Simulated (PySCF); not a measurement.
# Excited-state calculation of C$_{8}$H$_{9}$N

- system: C$_{8}$H$_{9}$N
- method: TDA HF/6-31G-J, vertical, gas phase, core orbitals frozen in the response (PySCF 2.14.0)

The geometry comes from this level: GFN2-xTB. It belongs to a series of runs on one base structure; here: HF/6-31G-J; 25 states, TDA; guess atom.

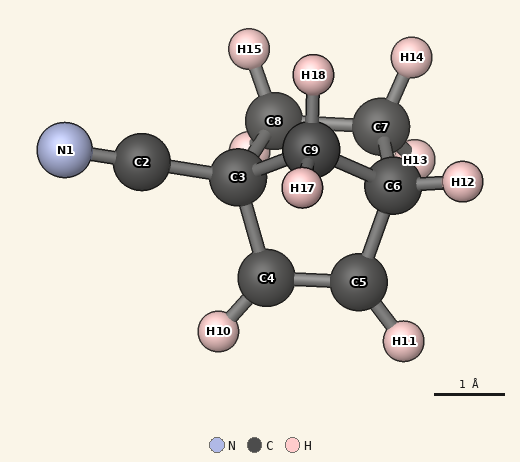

**Figure 1.** The input geometry (ball-and-stick view, seen at a tilt; atoms are numbered from 1 in the order of the input).

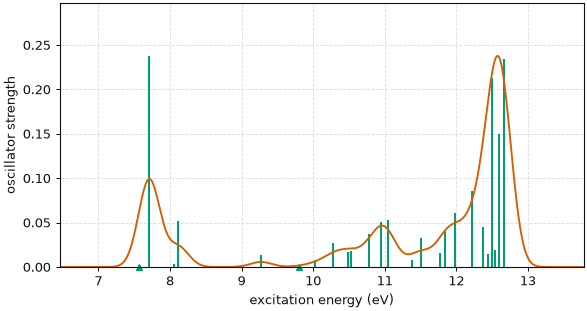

**Figure 2.** Computed excitations as sticks (degenerate states added up, dark ones marked on the axis), with a Gaussian envelope of 0.35 eV full width at half maximum, scaled to the tallest. Of the 25 states the lowest lies at 7.57 eV (f = 0.002); the strongest line is at 7.71 eV, or 161 nm (f = 0.238).

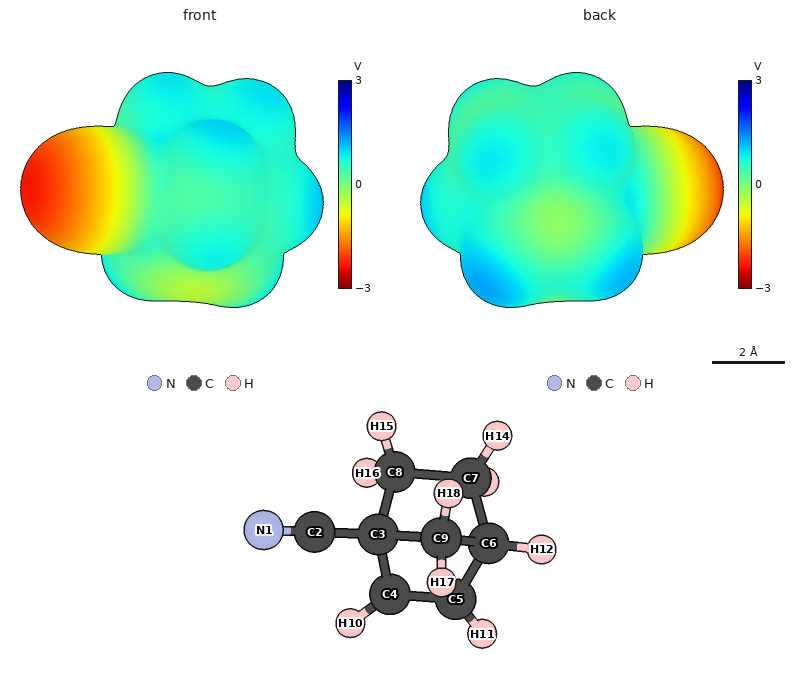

**Figure 3.** The molecular electrostatic potential painted on the density surface at 0.002 e/bohr³, seen at a tilt and from behind; red is negative and blue positive. The bare structure is drawn below in the same view. A positive charge is drawn to the negative regions and a negative charge to the positive ones. Its dipole moment is 4.75 D.

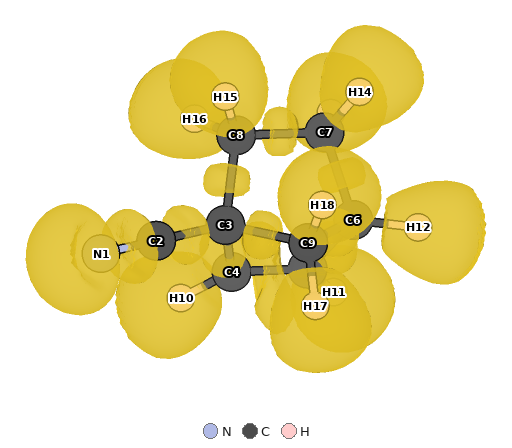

**Figure 4.** Isosurface of the ELF at 0.8 (yellow), seen at a tilt. Core shells and regions of very low density are left out. Values along the shortest contacts: C–N (1.14 Å): the ELF peaks at about 0.90 between the atoms (a multiple bond by its length, whose ELF region spreads away from the axis). C–C (1.33 Å): the ELF peaks at about 0.95 between the atoms (a double or triple bond).

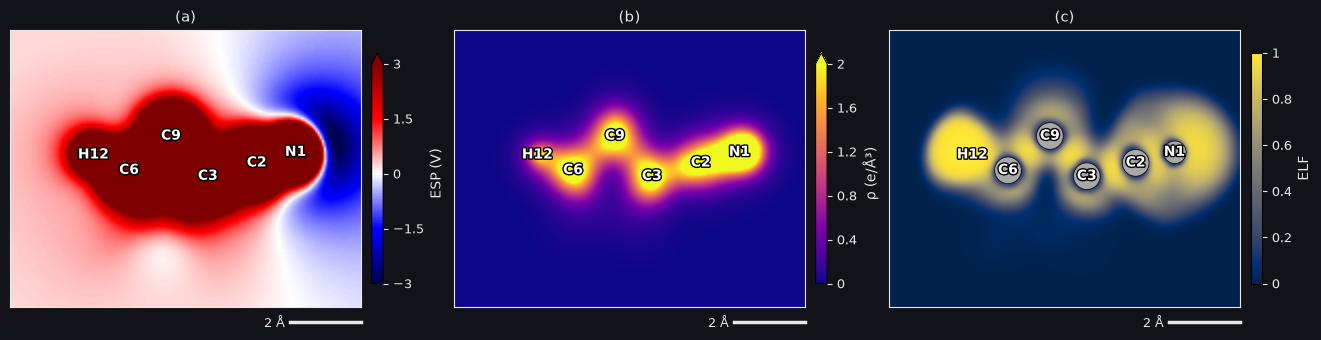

**Figure 5.** (a) electrostatic potential; (b) electron density; (c) electron localisation function on the plane of atoms C2, C3 and C9. Grey discs, where drawn, cover atomic cores. The section cuts through N, C and H sites. C–N (1.14 Å): ρ at the midpoint is about 3.4 e/Å³; the ELF peaks at about 0.90 between the atoms (a multiple bond by its length, whose ELF region spreads away from the axis).

The input that produced these results follows, with the program's output.

Input:
```
{"job": {"kind": "uv", "xc": "HF", "basis": "6-31G-J", "nstates": 25, "ntriplets": 2, "tda": true, "scf": {"guess": "atom"}}, "charge": 0, "multiplicity": 1}
N     -2.639241    -2.320784    -0.081756
C     -1.749229    -1.601435    -0.075399
C     -0.634005    -0.705158    -0.068039
C      0.667583    -1.248912    -0.625033
C      1.640482    -0.472583    -0.169217
C      1.014194     0.595216     0.690322
C      0.261250     1.528790    -0.288217
C     -0.875172     0.636490    -0.818957
C     -0.154109    -0.184307     1.300487
H      0.720175    -2.072077    -1.312803
H      2.687168    -0.519073    -0.406633
H      1.680271     1.108490     1.379134
H      0.915430     1.882316    -1.084103
H     -0.132317     2.394634     0.243308
H     -1.856689     1.036647    -0.564724
H     -0.830871     0.492863    -1.897850
H      0.165280    -0.986680     1.964255
H     -0.888957     0.441879     1.803569
```

The first line tells a small driver script what to run in PySCF; the rest is the geometry in Å.

Launch command:
```bash
OMP_NUM_THREADS=1 python <driver script> task.json out
```

The program's output:
```
final grid: 149008 points
cycle   1  E = -362.3187361612  dE =  5.134e+00  |g| = 7.390e-01  |ddm| = 4.196e+00
cycle   2  E = -362.4231386622  dE = -1.044e-01  |g| = 5.433e-01  |ddm| = 1.370e+00
cycle   3  E = -362.4817118793  dE = -5.857e-02  |g| = 1.266e-01  |ddm| = 7.160e-01
cycle   4  E = -362.4867089957  dE = -4.997e-03  |g| = 3.206e-02  |ddm| = 2.820e-01
cycle   5  E = -362.4870040865  dE = -2.951e-04  |g| = 7.079e-03  |ddm| = 5.991e-02
cycle   6  E = -362.4870248631  dE = -2.078e-05  |g| = 2.594e-03  |ddm| = 1.916e-02
cycle   7  E = -362.4870272961  dE = -2.433e-06  |g| = 7.483e-04  |ddm| = 6.135e-03
cycle   8  E = -362.4870274834  dE = -1.873e-07  |g| = 2.343e-04  |ddm| = 1.670e-03
cycle   9  E = -362.4870275019  dE = -1.850e-08  |g| = 5.473e-05  |ddm| = 4.834e-04
cycle  10  E = -362.4870275049  dE = -2.921e-09  |g| = 3.123e-05  |ddm| = 1.341e-04
cycle  11  E = -362.4870275059  dE = -1.024e-09  |g| = 1.590e-05  |ddm| = 7.644e-05
cycle  12  E = -362.4870275063  dE = -3.911e-10  |g| = 5.163e-06  |ddm| = 6.110e-05
converged SCF energy = -362.4870275063

Static polarisability (au): isotropic 72.877, principal 58.861 65.633 94.137

Singlet excitations
state   eV       nm        f      main configurations
  1   7.5650    163.9   0.00244   H-2->L+1 0.26, H-1->L+2 0.17, H-2->L+3 0.08
  2   7.7112    160.8   0.23774   H->L 0.80
  3   8.0602    153.8   0.00324   H-2->L+2 0.28, H-1->L+1 0.24, H-3->L+1 0.10
  4   8.1160    152.8   0.05171   H-1->L+2 0.23, H-2->L+1 0.21, H->L 0.10
  5   9.2718    133.7   0.01385   H-1->L 0.40, H-3->L 0.19, H-2->L 0.15
  6   9.8007    126.5   0.00134   H-3->L 0.22, H-6->L 0.21, H-11->L 0.16
  7  10.0259    123.7   0.00823   H->L+1 0.39, H->L+5 0.20, H->L+2 0.15
  8  10.2756    120.7   0.02729   H->L+1 0.21, H->L+4 0.20, H->L+5 0.14
  9  10.4821    118.3   0.01722   H-8->L+2 0.32, H->L+2 0.12, H-9->L+2 0.10
 10  10.5239    117.8   0.01789   H-8->L+1 0.34, H->L+1 0.10, H-8->L+3 0.09
 11  10.7820    115.0   0.03702   H->L+2 0.32, H->L+3 0.24, H-8->L+2 0.12
 12  10.9483    113.2   0.05115   H-2->L 0.53, H-1->L 0.20
 13  11.0510    112.2   0.05264   H->L+4 0.43, H->L+3 0.34
 14  11.3741    109.0   0.00797   H-5->L 0.18, H-4->L 0.14, H-6->L 0.14
 15  11.5094    107.7   0.03301   H->L+5 0.28, H->L+2 0.18, H->L+3 0.09
 16  11.7781    105.3   0.01558   H-4->L 0.24, H->L+9 0.23, H->L+5 0.10
 17  11.8476    104.6   0.04183   H-4->L 0.34, H->L+9 0.17, H-5->L 0.13
 18  11.9871    103.4   0.06045   H-1->L+1 0.30, H-1->L+3 0.17, H-3->L+1 0.13
 19  12.2186    101.5   0.08582   H->L+6 0.27, H-2->L+3 0.15, H-2->L+1 0.10
 20  12.3680    100.2   0.04526   H-2->L+3 0.15, H->L+6 0.14, H->L+8 0.09
 21  12.4456     99.6   0.01496   H->L+7 0.23, H-1->L+2 0.09
 22  12.5004     99.2   0.21298   H-11->L 0.13, H-5->L 0.13, H-1->L+1 0.12
 23  12.5452     98.8   0.01921   H->L+7 0.32, H-5->L 0.09
 24  12.5982     98.4   0.15009   H->L+8 0.17, H-4->L+3 0.12, H->L+9 0.11
 25  12.6714     97.8   0.23471   H-1->L+2 0.11, H-7->L 0.10

Triplet excitations (Tamm-Dancoff, eV): 3.4853 5.5470
```

Summary:

- outcome: converged
- total energy: −362.487028 hartree
- HOMO: −9.89 eV
- LUMO: 4.16 eV
- dipole moment: 4.75 D
- mean polarisability: 72.88 a.u.
- lowest singlet excitation: 7.57 eV
- hardware: 1 CPU thread, shared host
- wall time: 16 s
- peak memory: 0.69 GiB

Remarks:

Settings chosen away from the usual ones: HF/6-31G-J; 25 states, TDA; guess atom.

Hardware: one thread of Arm Neoverse V2. The machine was shared with other jobs.
